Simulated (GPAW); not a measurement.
# Electron bands of BeS

A single layer of BeS with a hexagonal cell, flat; a = 3.418 Å in the plane. The bands below were computed with LDA in GPAW (a plane-wave cutoff of 600 eV). Dots are the computed points. Zero is the top of the valence band.

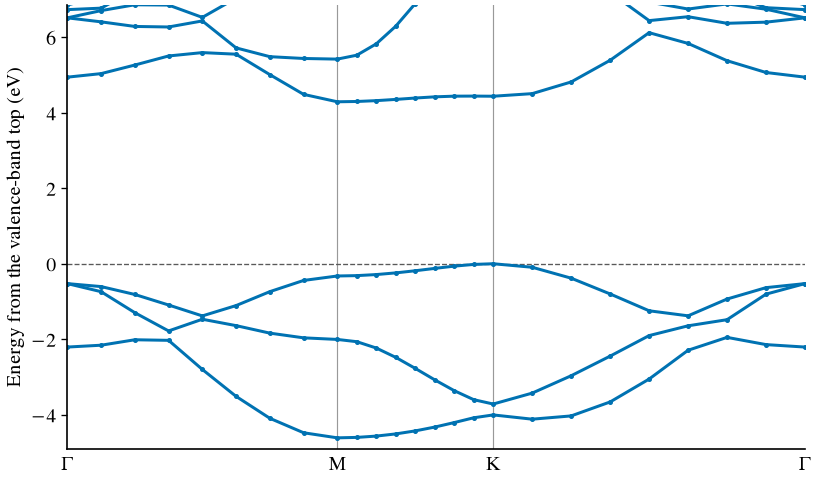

Along this path the valence-band top lies at K and the conduction-band bottom at M. That makes an indirect gap of 4.29 eV. Vertical transitions start at 4.44 eV, at K. The top valence bands (3 of them) reach down to −4.6 eV. LDA as a rule gives too small a gap, so the measured one is probably larger.

Measured cost of this study's runs, whether or not they are used above (GPAW, LDA, BeS, 2 atoms, cutoff 600 eV), all on 4 MPI ranks of Arm Neoverse V1, shared host:

| run | k-mesh | wall time |
| --- | --- | --- |
| SCF | 12×12×1 | 6 s |
| bands | – | 7.3 s |

Each time is that of one step. Some steps read the files of earlier runs, which need not all be listed here.
